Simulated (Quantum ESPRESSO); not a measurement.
# Run report: PtS, single-point calculation (part 1 of 3)

The run: single-point calculation of PtS (4 atoms in the cell). Method and program: Kohn-Sham DFT of a periodic cell, PBE, DFT+U, JTH 2.0 PBE, spin-polarised (Quantum ESPRESSO 7.5).

The structure was built on a prototype by a generator; it need not be a known phase.

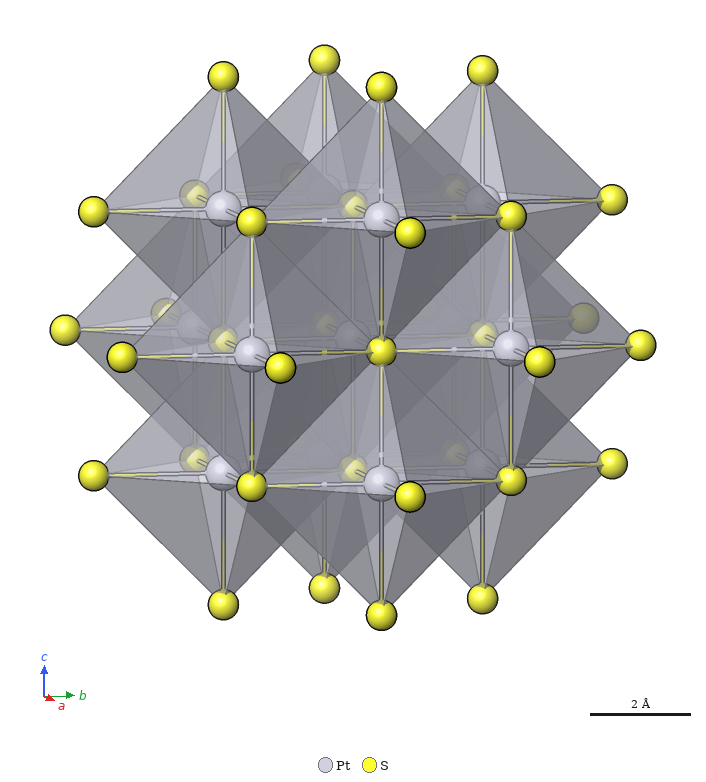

**Figure 1.** The structure as given in the input (polyhedral view of the cell 2 times as large as that of the calculation, set on its symmetry axes, seen slightly off an axis; polyhedra are completed across the faces of the cell).

**Input file**
```
&CONTROL
  calculation = 'scf'
  prefix = 'pwscf'
  outdir = './tmp'
  pseudo_dir = './pseudo'
  tprnfor = .true.
  disk_io = 'nowf'
/
&SYSTEM
  ibrav = 0
  nat = 4
  ntyp = 4
  ecutwfc = 36
  ecutrho = 216
  nbnd = 27
  occupations = 'smearing'
  smearing = 'gaussian'
  degauss = 0.00367493
  nspin = 2
  starting_magnetization(1) = 0.2
  starting_magnetization(2) = 0
  starting_magnetization(3) = -0.2
  starting_magnetization(4) = -0
  nosym = .true.
/
&ELECTRONS
  conv_thr = 1d-06
  electron_maxstep = 100
  mixing_beta = 0.3
  mixing_ndim = 12
  startingpot = 'file'
  mixing_fixed_ns = 5
/
ATOMIC_SPECIES
Pt1  195.0840 Pt.GGA_PBE-JTH.UPF
S1    32.0600 S.GGA_PBE-JTH.UPF
Pt2  195.0840 Pt.GGA_PBE-JTH.UPF
S2    32.0600 S.GGA_PBE-JTH.UPF
CELL_PARAMETERS angstrom
   2.6675501800    5.3351003600    2.6675501800
   2.6675501800    0.0000000000    2.6675501800
   2.6675501800    0.0000000000   -2.6675501800
ATOMIC_POSITIONS crystal
Pt1    0.5000000000    0.5000000000    0.0000000000
S1     0.0000000000    0.0000000000    0.0000000000
Pt2    0.0000000000    0.5000000000    0.5000000000
S2     0.5000000000    0.0000000000    0.5000000000
K_POINTS automatic
3 3 3 0 0 0
HUBBARD {ortho-atomic}
U Pt1-5d 4.0
U Pt2-5d 4.0
```

**File start.in**
```
&CONTROL
  calculation = 'scf'
  prefix = 'pwscf'
  outdir = './tmp'
  pseudo_dir = './pseudo'
  disk_io = 'nowf'
/
&SYSTEM
  ibrav = 0
  nat = 4
  ntyp = 4
  ecutwfc = 36
  ecutrho = 216
  nbnd = 27
  occupations = 'smearing'
  smearing = 'gaussian'
  degauss = 0.00367493
  nspin = 2
  starting_magnetization(1) = 0.2
  starting_magnetization(2) = 0
  starting_magnetization(3) = -0.2
  starting_magnetization(4) = -0
  nosym = .true.
/
&ELECTRONS
  conv_thr = 1d-06
  electron_maxstep = 1
  mixing_beta = 0.3
  mixing_ndim = 12
  scf_must_converge = .false.
/
ATOMIC_SPECIES
Pt1  195.0840 Pt.GGA_PBE-JTH.UPF
S1    32.0600 S.GGA_PBE-JTH.UPF
Pt2  195.0840 Pt.GGA_PBE-JTH.UPF
S2    32.0600 S.GGA_PBE-JTH.UPF
CELL_PARAMETERS angstrom
   2.6675501800    5.3351003600    2.6675501800
   2.6675501800    0.0000000000    2.6675501800
   2.6675501800    0.0000000000   -2.6675501800
ATOMIC_POSITIONS crystal
Pt1    0.5000000000    0.5000000000    0.0000000000
S1     0.0000000000    0.0000000000    0.0000000000
Pt2    0.0000000000    0.5000000000    0.5000000000
S2     0.5000000000    0.0000000000    0.5000000000
K_POINTS automatic
3 3 3 0 0 0
HUBBARD {ortho-atomic}
U Pt1-5d 4.0
U Pt2-5d 4.0
```

Run as:
```bash
OMP_NUM_THREADS=1 pw.x -in start.in > start.out
cp occup.txt tmp/pwscf.save/occup.txt
OMP_NUM_THREADS=1 pw.x -in pw.in > pw.out
```

**What the program printed**
```
This program is part of the open-source Quantum ESPRESSO suite
     for quantum simulation of materials; please cite
         "P. Giannozzi et al., J. Phys.:Condens. Matter 21 395502 (2009);
         "P. Giannozzi et al., J. Phys.:Condens. Matter 29 465901 (2017);
         "P. Giannozzi et al., J. Chem. Phys. 152 154105 (2020);
          URL
     in publications or presentations arising from this work. More details at

     file Pt.GGA_PBE-JTH.UPF: wavefunction(s)  6S 0S 6P 0P 5D 0D renormalized
     file S.GGA_PBE-JTH.UPF: wavefunction(s)  3S 0S 3P 0P renormalized
     file Pt.GGA_PBE-JTH.UPF: wavefunction(s)  6S 0S 6P 0P 5D 0D renormalized
     file S.GGA_PBE-JTH.UPF: wavefunction(s)  3S 0S 3P 0P renormalized

     G-vector sticks info
     --------------------
     sticks:   dense  smooth     PW     G-vecs:    dense   smooth      PW
     Sum        1231     829    247                27523    14879    2477

     Using Slab Decomposition

     bravais-lattice index     =            0
     lattice parameter (alat)  =      12.3477  a.u.
     unit-cell volume          =     512.3826 (a.u.)^3
     number of atoms/cell      =            4
     number of atomic types    =            4
     number of electrons       =        32.00
     number of Kohn-Sham states=           27
     kinetic-energy cutoff     =      36.0000  Ry
     charge density cutoff     =     216.0000  Ry
     scf convergence threshold =      1.0E-06
     mixing beta               =       0.3000
     number of iterations used =           12  plain     mixing
     Exchange-correlation= SLA PW PBX PBC
                           (   1   4   3   4   0   0   0)
     Hubbard projectors: ortho-atomic
     Hubbard parameters of DFT+U (Dudarev formulation) in eV:
     U(Pt1-5d) =  4.0000
     U(Pt2-5d) =  4.0000

     Internal variables: lda_plus_u =T, lda_plus_u_kind = 0

     Internal variables: orbital_resolved =F, hub_pot_fix =F, apply_U = F

     celldm(1)=  12.347729  celldm(2)=   0.000000  celldm(3)=   0.000000
     celldm(4)=   0.000000  celldm(5)=   0.000000  celldm(6)=   0.000000

     crystal axes: (cart. coord. in units of alat)
               a(1) = (   0.408248   0.816497   0.408248 )
               a(2) = (   0.408248   0.000000   0.408248 )
               a(3) = (   0.408248   0.000000  -0.408248 )

     reciprocal axes: (cart. coord. in units 2 pi/alat)
               b(1) = ( -0.000000  1.224745  0.000000 )
               b(2) = (  1.224745 -1.224745  1.224745 )
               b(3) = (  1.224745  0.000000 -1.224745 )

     PseudoPot. # 1 for Pt read from file:
     Pt.GGA_PBE-JTH.UPF
     Pseudo is Projector augmented-wave + core cor, Zval = 10.0
     Generated using ATOMPAW code
     Shape of augmentation charge: SINC**2
     Using radial grid of 1126 points,  6 beta functions with:
                l(1) =   0
                l(2) =   0
                l(3) =   1
                l(4) =   1
                l(5) =   2
                l(6) =   2
     Q(r) pseudized with 0 coefficients

     PseudoPot. # 2 for S  read from file:
     S.GGA_PBE-JTH.UPF
     Pseudo is Projector augmented-wave + core cor, Zval =  6.0
     Generated using ATOMPAW code
     Shape of augmentation charge: SINC**2
     Using radial grid of  999 points,  4 beta functions with:
                l(1) =   0
                l(2) =   0
                l(3) =   1
                l(4) =   1
     Q(r) pseudized with 0 coefficients

     PseudoPot. # 3 for Pt read from file:
     Pt.GGA_PBE-JTH.UPF
     Pseudo is Projector augmented-wave + core cor, Zval = 10.0
     Generated using ATOMPAW code
     Shape of augmentation charge: SINC**2
     Using radial grid of 1126 points,  6 beta functions with:
                l(1) =   0
                l(2) =   0
                l(3) =   1
                l(4) =   1
                l(5) =   2
                l(6) =   2
     Q(r) pseudized with 0 coefficients

     PseudoPot. # 4 for S  read from file:
     S.GGA_PBE-JTH.UPF
     Pseudo is Projector augmented-wave + core cor, Zval =  6.0
     Generated using ATOMPAW code
     Shape of augmentation charge: SINC**2
     Using radial grid of  999 points,  4 beta functions with:
                l(1) =   0
                l(2) =   0
                l(3) =   1
                l(4) =   1
     Q(r) pseudized with 0 coefficients

     atomic species   valence    mass     pseudopotential
     Pt1              10.00   195.08400     Pt( 1.00)
     S1                6.00    32.06000     S ( 1.00)
     Pt2              10.00   195.08400     Pt( 1.00)
     S2                6.00    32.06000     S ( 1.00)

     Starting magnetic structure
     atomic species   magnetization
     Pt1             0.200
     S1              0.000
     Pt2            -0.200
     S2             -0.000

     No symmetry found

   Cartesian axes

     site n.     atom                  positions (alat units)
         1        Pt1    tau(   1) = (   0.4082483   0.4082483   0.4082483  )
         2        S1     tau(   2) = (   0.0000000   0.0000000   0.0000000  )
         3        Pt2    tau(   3) = (   0.4082483   0.0000000   0.0000000  )
         4        S2     tau(   4) = (   0.4082483   0.4082483   0.0000000  )

     number of k points=    14  Gaussian smearing, width (Ry)=  0.0037
                       cart. coord. in units 2pi/alat
        k(    1) = (   0.0000000   0.0000000   0.0000000), wk =   0.0370370
        k(    2) = (   0.4082483   0.0000000  -0.4082483), wk =   0.0740741
        k(    3) = (   0.4082483  -0.4082483   0.4082483), wk =   0.0740741
        k(    4) = (   0.8164966  -0.4082483   0.0000000), wk =   0.0740741
        k(    5) = (  -0.0000000  -0.4082483   0.8164966), wk =   0.0740741
        k(    6) = (   0.0000000   0.4082483   0.0000000), wk =   0.0740741
        k(    7) = (   0.4082483   0.4082483  -0.4082483), wk =   0.0740741
        k(    8) = (  -0.4082483   0.4082483   0.4082483), wk =   0.0740741
        k(    9) = (   0.4082483  -0.0000000   0.4082483), wk =   0.0740741
        k(   10) = (   0.8164966  -0.0000000   0.0000000), wk =   0.0740741
        k(   11) = (  -0.0000000  -0.0000000   0.8164966), wk =   0.0740741
        k(   12) = (  -0.4082483   0.8164966  -0.4082483), wk =   0.0740741
        k(   13) = (  -0.0000000   0.8164966  -0.8164966), wk =   0.0740741
        k(   14) = (  -0.8164966   0.8164966   0.0000000), wk =   0.0740741

     Dense  grid:    27523 G-vectors     FFT dimensions: (  60,  36,  36)

     Smooth grid:    14879 G-vectors     FFT dimensions: (  48,  27,  27)

     Check: negative core charge=   -0.000002
     Generating pointlists ...
     new r_m :   0.1684 (alat units)  2.0794 (a.u.) for type    1
     new r_m :   0.1684 (alat units)  2.0794 (a.u.) for type    2
     new r_m :   0.1684 (alat units)  2.0794 (a.u.) for type    3
     new r_m :   0.1684 (alat units)  2.0794 (a.u.) for type    4

     The initial density is read from file :
     ./tmp/pwscf.save/charge-density

     negative rho (up, down):  5.623E-02 5.537E-02
     Number of Hubbard iterations with fixed ns =  5

     STARTING HUBBARD OCCUPATIONS:

     =================== HUBBARD OCCUPATIONS ===================
     ------------------------ ATOM    1 ------------------------
     Tr[ns(  1)] (up, down, total) =   5.00000  3.00000  8.00000
     Atomic magnetic moment for atom   1 =   2.00000
     SPIN  1
     eigenvalues:
       1.000  1.000  1.000  1.000  1.000
     eigenvectors (columns):
       1.000  0.000  0.000  0.000  0.000
       0.000  1.000  0.000  0.000  0.000
       0.000  0.000  1.000  0.000  0.000
       0.000  0.000  0.000  1.000  0.000
       0.000  0.000  0.000  0.000  1.000
     occupation matrix ns (before diag.):
       1.000  0.000  0.000  0.000  0.000
       0.000  1.000  0.000  0.000  0.000
       0.000  0.000  1.000  0.000  0.000
       0.000  0.000  0.000  1.000  0.000
       0.000  0.000  0.000  0.000  1.000
     SPIN  2
     eigenvalues:
      -0.000  0.000  1.000  1.000  1.000
     eigenvectors (columns):
      -0.312 -0.348  0.603 -0.411 -0.498
      -0.703 -0.050 -0.178 -0.379  0.572
      -0.461 -0.436 -0.390  0.569 -0.349
      -0.417  0.642  0.454  0.456 -0.013
       0.146 -0.524  0.496  0.394  0.549
     occupation matrix ns (before diag.):
       0.781 -0.237 -0.295  0.093 -0.137
      -0.237  0.503 -0.346 -0.261  0.077
      -0.295 -0.346  0.598  0.087 -0.161
       0.093 -0.261  0.087  0.414  0.398
      -0.137  0.077 -0.161  0.398  0.704
     ------------------------ ATOM    3 ------------------------
     Tr[ns(  3)] (up, down, total) =   4.00000  4.00000  8.00000
     Atomic magnetic moment for atom   3 =   0.00000
     SPIN  1
     eigenvalues:
      -0.000  1.000  1.000  1.000  1.000
     eigenvectors (columns):
      -0.352 -0.694 -0.277  0.529 -0.198
      -0.828  0.370 -0.348 -0.203  0.123
      -0.072 -0.541  0.103 -0.440  0.706
       0.280  0.259 -0.472  0.508  0.612
      -0.326  0.152  0.754  0.478  0.270
     occupation matrix ns (before diag.):
       0.876 -0.291 -0.025  0.099 -0.115
      -0.291  0.314 -0.060  0.232 -0.270
      -0.025 -0.060  0.995  0.020 -0.024
       0.099  0.232  0.020  0.922  0.091
      -0.115 -0.270 -0.024  0.091  0.893
     SPIN  2
     eigenvalues:
       0.000  1.000  1.000  1.000  1.000
     eigenvectors (columns):
      -0.561 -0.383  0.295 -0.666  0.092
       0.449 -0.700 -0.510 -0.211 -0.064
       0.078  0.575 -0.508 -0.588  0.244
       0.586 -0.020  0.538 -0.164  0.583
      -0.365 -0.181 -0.325  0.374  0.767
     occupation matrix ns (before diag.):
       0.685  0.252  0.044  0.329 -0.205
       0.252  0.798 -0.035 -0.263  0.164
       0.044 -0.035  0.994 -0.046  0.029
       0.329 -0.263 -0.046  0.656  0.214
      -0.205  0.164  0.029  0.214  0.867

     Number of occupied Hubbard levels =   16.0000

     Atomic wfc used for Hubbard projectors are orthogonalized

     Starting wfcs are   52 randomized atomic wfcs

     Self-consistent Calculation

     iteration #  1     ecut=    36.00 Ry     beta= 0.30
     Davidson diagonalization with overlap
     c_bands:  1 eigenvalues not converged
     c_bands:  1 eigenvalues not converged
     c_bands:  1 eigenvalues not converged
     c_bands:  1 eigenvalues not converged
     c_bands:  1 eigenvalues not converged
     c_bands:  1 eigenvalues not converged
     c_bands:  1 eigenvalues not converged
     c_bands:  1 eigenvalues not converged
     c_bands:  1 eigenvalues not converged
     c_bands:  1 eigenvalues not converged
     c_bands:  1 eigenvalues not converged
     c_bands:  1 eigenvalues not converged
     ethr =  1.00E-05,  avg # of iterations = 18.7

     =================== HUBBARD OCCUPATIONS ===================
     ------------------------ ATOM    1 ------------------------
     Tr[ns(  1)] (up, down, total) =   4.40098  3.31314  7.71412
     Atomic magnetic moment for atom   1 =   1.08784
     SPIN  1
     eigenvalues:
       0.789  0.811  0.931  0.932  0.937
     eigenvectors (columns):
      -0.950  0.313 -0.000 -0.005 -0.002
      -0.001 -0.011 -0.034  0.017 -0.999
       0.002 -0.002  0.890 -0.454 -0.038
       0.313  0.950  0.003  0.005 -0.011
      -0.006 -0.005  0.455  0.891 -0.001
     occupation matrix ns (before diag.):
       0.792  0.000  0.000  0.006 -0.001
       0.000  0.937  0.000  0.001  0.000
       0.000  0.000  0.931  0.000 -0.000
       0.006  0.001  0.000  0.809  0.001
      -0.001  0.000 -0.000  0.001  0.932
     SPIN  2
     eigenvalues:
       0.257  0.299  0.901  0.925  0.932
     eigenvectors (columns):
      -0.114 -0.602  0.782 -0.113 -0.005
       0.292 -0.563 -0.426 -0.271  0.586
      -0.082 -0.549 -0.412  0.191 -0.697
       0.843 -0.012  0.187  0.501 -0.063
      -0.430 -0.139 -0.053  0.791  0.408
     occupation matrix ns (before diag.):
       0.674 -0.182 -0.205  0.057 -0.084
      -0.182  0.668 -0.184 -0.166  0.036
      -0.205 -0.184  0.731  0.044 -0.074
       0.057 -0.166  0.044  0.450  0.241
      -0.084  0.036 -0.074  0.241  0.790
     ------------------------ ATOM    3 ------------------------
     Tr[ns(  3)] (up, down, total) =   4.39690  4.36599  8.76289
     Atomic magnetic moment for atom   3 =   0.03091
     SPIN  1
     eigenvalues:
       0.674  0.915  0.933  0.936  0.939
     eigenvectors (columns):
      -0.577  0.682 -0.355  0.016 -0.274
      -0.597 -0.044  0.317  0.003  0.736
      -0.052 -0.011  0.211  0.966 -0.137
       0.499  0.730  0.365 -0.003  0.292
      -0.242 -0.010  0.772 -0.257 -0.529
     occupation matrix ns (before diag.):
       0.839 -0.090 -0.007  0.065 -0.035
      -0.090  0.844 -0.009  0.079 -0.040
      -0.007 -0.009  0.935  0.007 -0.003
       0.065  0.079  0.007  0.859  0.030
      -0.035 -0.040 -0.003  0.030  0.920
     SPIN  2
     eigenvalues:
       0.626  0.921  0.937  0.938  0.944
     eigenvectors (columns):
      -0.596 -0.749 -0.180 -0.068  0.215
       0.305  0.055 -0.095 -0.029  0.946
       0.061 -0.049 -0.378  0.922 -0.027
       0.693 -0.658  0.246  0.015 -0.160
      -0.260  0.015  0.869  0.380  0.182
     occupation matrix ns (before diag.):
       0.818  0.059  0.011  0.121 -0.048
       0.059  0.914 -0.006 -0.066  0.026
       0.011 -0.006  0.937 -0.014  0.005
       0.121 -0.066 -0.014  0.781  0.056
      -0.048  0.026  0.005  0.056  0.916

     Number of occupied Hubbard levels =   16.4770

     RESET ns to initial values (iter <= mixing_fixed_ns)

     negative rho (up, down):  5.613E-02 5.595E-02

     total energy              =   -1626.27465793 Ry
     estimated scf accuracy    <       0.41712131 Ry

     total magnetization       =     0.99 Bohr mag/cell
     absolute magnetization    =     1.59 Bohr mag/cell

     iteration #  2     ecut=    36.00 Ry     beta= 0.30
     Davidson diagonalization with overlap
     ethr =  1.30E-03,  avg # of iterations =  2.0

     RESET ns to initial values (iter <= mixing_fixed_ns)

     negative rho (up, down):  5.643E-02 5.599E-02

     total energy              =   -1626.36078636 Ry
     estimated scf accuracy    <       1.11078252 Ry

     total magnetization       =     0.65 Bohr mag/cell
     absolute magnetization    =     1.55 Bohr mag/cell

     iteration #  3     ecut=    36.00 Ry     beta= 0.30
     Davidson diagonalization with overlap
     ethr =  1.30E-03,  avg # of iterations =  1.0

     RESET ns to initial values (iter <= mixing_fixed_ns)

     negative rho (up, down):  5.627E-02 5.601E-02

     total energy              =   -1626.42992655 Ry
     estimated scf accuracy    <       0.06225106 Ry

     total magnetization       =     0.52 Bohr mag/cell
     absolute magnetization    =     1.21 Bohr mag/cell

     iteration #  4     ecut=    36.00 Ry     beta= 0.30
     Davidson diagonalization with overlap
     ethr =  1.95E-04,  avg # of iterations =  1.2

     RESET ns to initial values (iter <= mixing_fixed_ns)

     negative rho (up, down):  5.653E-02 5.614E-02

     total energy              =   -1626.44192612 Ry
     estimated scf accuracy    <       0.01867449 Ry

     total magnetization       =     1.35 Bohr mag/cell
     absolute magnetization    =     1.76 Bohr mag/cell

     iteration #  5     ecut=    36.00 Ry     beta= 0.30
     Davidson diagonalization with overlap
     ethr =  5.84E-05,  avg # of iterations =  3.3

     RESET ns to initial values (iter <= mixing_fixed_ns)

     negative rho (up, down):  5.691E-02 5.622E-02
```

Time and hardware: the PBE+U single point behind this (4 atoms in its input) took 3.1 min of wall time on one thread of Arm Neoverse V1. The host was shared, so the time is rough.
